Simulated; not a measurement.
**Run report: Ge₂Os, single-point calculation**

System: Ge₂Os (Pnnm, 6 atoms in the cell).
Method: DFT PBE, scalar-relativistic, plane waves, PAW, no spin polarisation.

The structure was made by swapping elements on the sites of another compound; it need not be a known phase. It belongs to a series of runs on one base structure; here: marcasite type (Pnnm, No. 58). Figures and captions count atoms from 1; the log counts them from 0 in places.

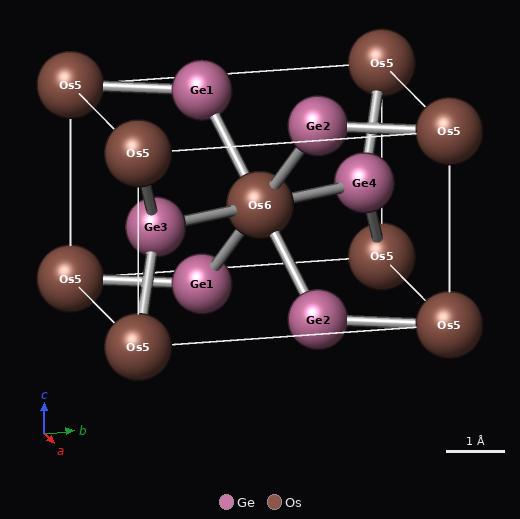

Figure 1. The structure as given in the input (ball-and-stick view of the cell of the calculation, seen at an oblique angle; atoms are numbered from 1 in the order of the input). Near neighbours in the crystal (not all of them lie inside the picture): Ge has 1 Ge at 2.29 Å and 3 Os at 2.32 to 2.33 Å; Os has 6 Ge at 2.32 to 2.33 Å.

### Summary

| quantity | value |
| --- | --- |
| outcome | converged |
| space group (tolerance 0.01 Å) | Pnnm (58) |
| electrons treated | 88 |
| free energy | −39942.8145 eV |
| Fermi energy | 17.050 eV |
| gap on the k-point mesh | none (metallic) |
| pressure | 52.26 GPa |
| largest force (length of the vector) | 1.015 eV/Å |
| hardware | 1 thread of Intel Xeon @ 2.50GHz (Skylake/Cascade Lake), 192 GiB of memory available, shared host |
| wall time | 11 s |
| peak memory | 0.49 GiB |

### Remarks

Spin–orbit coupling is left out, which matters for Os. The cell is under a pressure of 52 GPa at this level, so it is not at its equilibrium volume.

### Input file
```yaml
crystal:
  lattice:
    - [4.5960583771, 0.0, 0.0]
    - [0.0, 5.6094537804, 0.0]
    - [0.0, 0.0, 3.5017981569]
  atoms:
    - { symbol: Ge, position: [0.2004, 0.3787, 0.0] }
    - { symbol: Ge, position: [0.7996, 0.6213, 0.0] }
    - { symbol: Ge, position: [0.7004, 0.1213, 0.5] }
    - { symbol: Ge, position: [0.2996, 0.8787, 0.5] }
    - { symbol: Os, position: [0.0, 0.0, 0.0] }
    - { symbol: Os, position: [0.5, 0.5, 0.5] }
basis:
  ecutwfc: 420
kpoints:
  mp_grid: { grid: [4, 4, 6] }
hamiltonian:
  xc: pbe
scf:
  occupations: { method: gaussian, width: 0.1 }
  lower_state_search: "off"
output:
  forces: true
  stress: true
  eigenvalues: true
```

Launch command:
```bash
dft run input.yaml --threads 1 --pin off --max-ram 2560MiB --backend cpu --events-out ev --progress --plain --runs-dir out
```

### Output
```
Engine: dft, x86_64-unknown-linux-gnu
Pseudopotentials: kind: paw
Pseudopotential: Ge, paw, valence charge 14, recommended cutoff 420 eV (normal), Ge.paw
Pseudopotential: Os, paw, valence charge 16, recommended cutoff 420 eV (normal), Os.paw
Functional definition: PBE
  parameter kappa = 0.804
  parameter beta = 0.06672455060314922
  exchange = pbe_x(kappa = kappa, mu = beta*pi^2/3)
  correlation = pbe_c(beta = beta)
Crystal: 6 atoms, lattice volume = 90.281 Å³
Basis set: ecut = 420 eV, 1763 PW (Γ), exchange–correlation on 64×80×48 points (8 copies of the dense FFT grid, shifted against one another)
Bands: 53, of which v1, the nominal top of the filled ones, is band 44 counted from 1 (43 counted from 0)
Symmetry: 8 space group operations
Space group: Pnnm (ITA 58), of the structure as read, at distance tolerance 4.5e-5 Å
k-points: 36 of 96
Non-local potential: Ge, projectors of the file, l = 0: 2, l = 1: 2, l = 2: 3, l = 3: 1
Non-local potential: Os, projectors of the file, l = 0: 3, l = 1: 2, l = 2: 2, l = 3: 1
PAW form: soft (Blöchl's): semilocal exchange-correlation on the pseudo side does not see the compensation charge
PAW one-centre angular grid: Ge, 590 points (default); XC on 64 Gauss nodes
PAW one-centre angular grid: Os, 590 points (default); XC on 64 Gauss nodes
Initial density: superposition of atomic densities (neutral atoms: chi_scale 0, normalization atom), corrected by the library's trained network
Initial wavefunctions: pseudopotential atomic-orbital guess
Functional: x = pbe(κ = 0.804, μ = 0.2195149727645171), c = pbe(β = 0.06672455060314922)
SCF iter   1: F=—  HF=-39942.839705 eV  |F-HF|=—  |Δ(HF+E_count)|=         —  Δρ=9.53e-3  dr2=9.33e-2  ethr=1.77e-3  ⟨swp⟩=5.7  Hψ=6391  notcnv=0  defer=12
preconditioner: auto → Kerker (q_TF=auto, 2.717 Å⁻¹)  [metal: Δε(μ)=0.034 eV  Ē_g=19.757 eV  σ=0.100 eV  W_gap=0.19  n_scr=32 (ndim 8)  ℏωp=33.2 eV  f_vac=0.000  D(μ)=3.89/eV (n_scr^D=34)]
SCF iter   2: F=—  HF=-39942.823618 eV  |F-HF|=—  |Δ(HF+E_count)|=   1.61e-2  Δρ=5.39e-3  dr2=3.42e-2  ethr=1.06e-4  ⟨swp⟩=1.0  Hψ=2196  notcnv=0  defer=22
SCF iter   3: F=—  HF=-39942.814606 eV  |F-HF|=—  |Δ(HF+E_count)|=   9.01e-3  Δρ=7.72e-4  dr2=4.82e-4  ethr=3.89e-5  ⟨swp⟩=2.0  Hψ=2289  notcnv=0  defer=22
SCF iter   4: F=—  HF=-39942.814570 eV  |F-HF|=—  |Δ(HF+E_count)|=   3.56e-5  Δρ=1.83e-4  dr2=2.48e-5  ethr=5.48e-7  ⟨swp⟩=2.9  Hψ=3517  notcnv=0  defer=22
SCF iter   5: F=—  HF=-39942.814544 eV  |F-HF|=—  |Δ(HF+E_count)|=   2.66e-5  Δρ=9.30e-5  dr2=6.26e-6  ethr=2.82e-8  ⟨swp⟩=2.0  Hψ=3017  notcnv=0  defer=22
SCF iter   6: F=—  HF=-39942.814539 eV  |F-HF|=—  |Δ(HF+E_count)|=   4.28e-6  Δρ=2.94e-5  dr2=7.40e-7  ethr=7.11e-9  ⟨swp⟩=2.0  Hψ=3085  notcnv=0  defer=22
SCF iter   7: F=-39942.814540 eV  HF=-39942.814540 eV  |F-HF|=8.67e-9  |Δ(HF+E_count)|=   1.86e-7  Δρ=7.16e-6  dr2=4.67e-8  ethr=1.14e-10  ⟨swp⟩=9.1  Hψ=7259  notcnv=0
SCF 1 converged in 7 iterations: F = -39942.814540 eV  dr2 = 4.67e-8
  greatest PAW one-centre occupation: 1.000 electrons in one spin orbital (limit 2), on the Os atom at site 4 (counted from 0), in its partial waves of l = 0
SCF converged after 7 iterations
Free energy (F): -39942.814540 eV
Harris-Foulkes:  -39942.814540 eV  (|F-HF|=8.67e-9)
Internal energy: -39942.793518 eV  (E = F + TS)
E sigma→0 (E₀):  -39942.804029 eV
Entropy (-TS):   -0.021021 eV (-3.504 meV/atom)
Fermi energy:    17.049852 eV
--- Per-component energies (eV) ---
  E_band       = -498.655777
  E_kinetic    = 1608.553257
  E_local      = -10345.298564  (includes V_loc(G=0)·N_el)
  E_nonlocal   = 1677.727305
  E_hartree    = 4536.758195
  E_xc         = -849.932738
  E_vxc        = -845.387370  (∫ρ·V_xc dr)
  E_paw        = -26102.955543  (= ΣΔE_a)
  E_vpaw       = -1667.773554  (= ΣTr[D̂ρ^β])
  E_aug_tail   = 0.001156  (compensation charges beyond the density's cutoff)
  E_ewald      = -10467.646586
  E_smearing   = -0.021021  (= −TS)
  E_closure    = 0.000000  (closes the sum)
  Σ components = -39942.814540   (vs F -39942.814540, Δ=0.00e0)
--- Forces (eV/Å), atoms counted from 1 ---
  atom   1  Ge     0.63442678    -0.79208754     0.00000000
  atom   2  Ge    -0.63442678     0.79208754     0.00000000
  atom   3  Ge     0.63442678     0.79208754     0.00000000
  atom   4  Ge    -0.63442678    -0.79208754     0.00000000
  atom   5  Os     0.00000000     0.00000000     0.00000000
  atom   6  Os     0.00000000     0.00000000     0.00000000
  max |Σ_I F_I| component: 2.22e-16 eV/Å
--- Stress (GPa, compression-positive) ---
       61.962594       0.000000       0.000000
        0.000000      55.469685       0.000000
        0.000000       0.000000      39.338270
  P = ⅓ Tr σ = 52.2568 GPa (522.568 kbar)
--- Band table (eV; the first three rows and the last of 36) ---
  k-point 0: bands = ["-68.0040", "-68.0036", "-27.7609", "-27.7598", "-27.6844", "-27.6717", "-27.5794", "-27.5697", "-7.6202", "-7.6015", "-7.4406", "-7.4368", "-7.4117", "-7.3963", "-7.3609", "-7.3581", "-7.3521", "-7.3380", "-7.3004", "-7.2876", "-7.2861", "-7.2732", "-7.2714", "-7.2693", "-7.2666", "-7.2429", "-7.2241", "-7.1971", "3.5244", "6.5323", "9.3496", "10.4372", "10.8188", "11.8149", "11.9943", "13.5262", "13.6446", "14.4977", "15.1293", "15.5028", "15.7487", "15.9136", "16.0035", "16.3105", "17.1430", "17.2300", "17.9326", "19.9983", "21.8614", "23.3539", "25.1833", "25.2075", "25.7926"]
  k-point 1: bands = ["-68.0037", "-68.0034", "-27.7722", "-27.7712", "-27.6826", "-27.6716", "-27.5776", "-27.5693", "-7.6165", "-7.6011", "-7.4404", "-7.4404", "-7.4161", "-7.4051", "-7.3499", "-7.3494", "-7.3461", "-7.3333", "-7.2981", "-7.2960", "-7.2924", "-7.2720", "-7.2696", "-7.2666", "-7.2633", "-7.2460", "-7.2198", "-7.2003", "3.8926", "6.7720", "9.3701", "10.3705", "10.9141", "12.0035", "12.3640", "12.8390", "13.5587", "13.6917", "14.5553", "15.3747", "15.8228", "15.8648", "15.9992", "16.4434", "17.0587", "17.3184", "18.4775", "20.1904", "22.1417", "23.6035", "24.2506", "24.9026", "25.3187"]
  k-point 2: bands = ["-68.0032", "-68.0030", "-27.7947", "-27.7942", "-27.6784", "-27.6721", "-27.5737", "-27.5689", "-7.6086", "-7.6007", "-7.4454", "-7.4384", "-7.4250", "-7.4245", "-7.3335", "-7.3304", "-7.3265", "-7.3254", "-7.3115", "-7.3089", "-7.2853", "-7.2732", "-7.2640", "-7.2622", "-7.2577", "-7.2539", "-7.2139", "-7.2074", "4.9179", "7.0631", "9.3550", "9.7034", "11.4480", "12.2455", "12.4234", "12.8722", "12.8989", "13.1827", "13.8794", "14.7977", "15.8939", "15.9037", "15.9626", "16.3610", "17.5786", "18.2028", "18.5814", "18.7274", "22.2249", "22.5795", "23.1478", "23.4190", "24.4245"]
  k-point 35: bands = ["-68.0029", "-68.0029", "-27.8056", "-27.8056", "-27.6744", "-27.6744", "-27.5710", "-27.5710", "-7.6078", "-7.6078", "-7.4456", "-7.4456", "-7.4253", "-7.4253", "-7.3540", "-7.3540", "-7.3093", "-7.3093", "-7.3083", "-7.3083", "-7.2767", "-7.2767", "-7.2627", "-7.2627", "-7.2480", "-7.2480", "-7.2006", "-7.2006", "6.8327", "6.8327", "9.0308", "9.0308", "11.1866", "11.1866", "11.4232", "11.4232", "14.0501", "14.0501", "15.1298", "15.1298", "15.5142", "15.5142", "16.4687", "16.4687", "16.6269", "16.6269", "19.1122", "19.1122", "22.5694", "22.5694", "24.4555", "24.4555", "25.0814"]
```

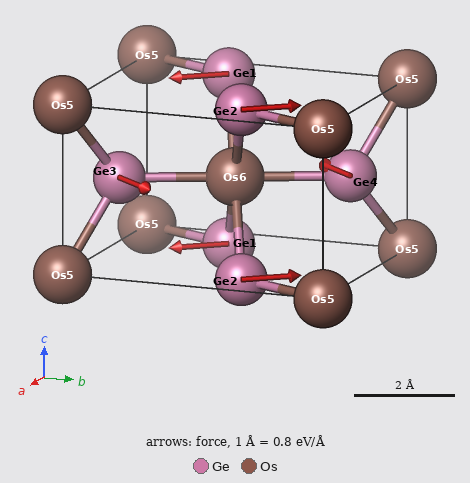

Figure 2. Forces on the atoms as red arrows (ball-and-stick view of the cell of the calculation, seen slightly off an axis; atoms are numbered from 1 in the order of the input). The largest act on all 4 Ge atoms (1.01 eV/Å). The geometry is not a stationary point of this energy.

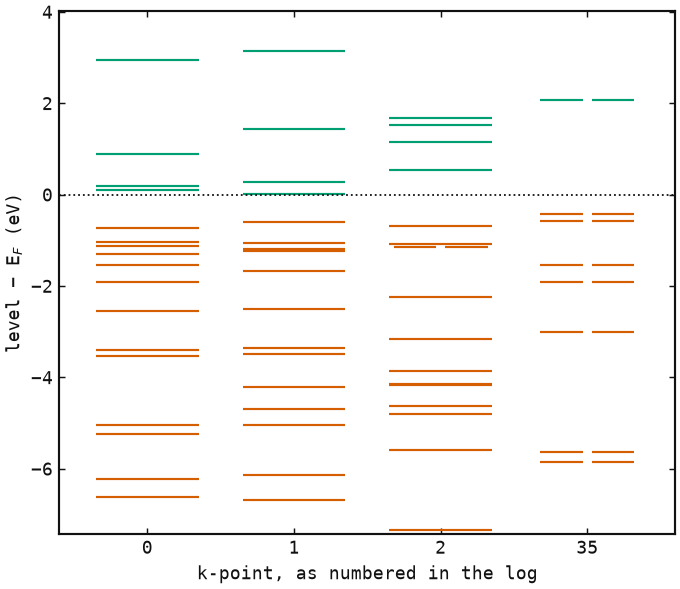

Figure 3. Kohn–Sham levels near the Fermi level (dotted) at the few k-points that the log prints; levels within 0.02 eV of each other stand side by side. The system is metallic on the full mesh.
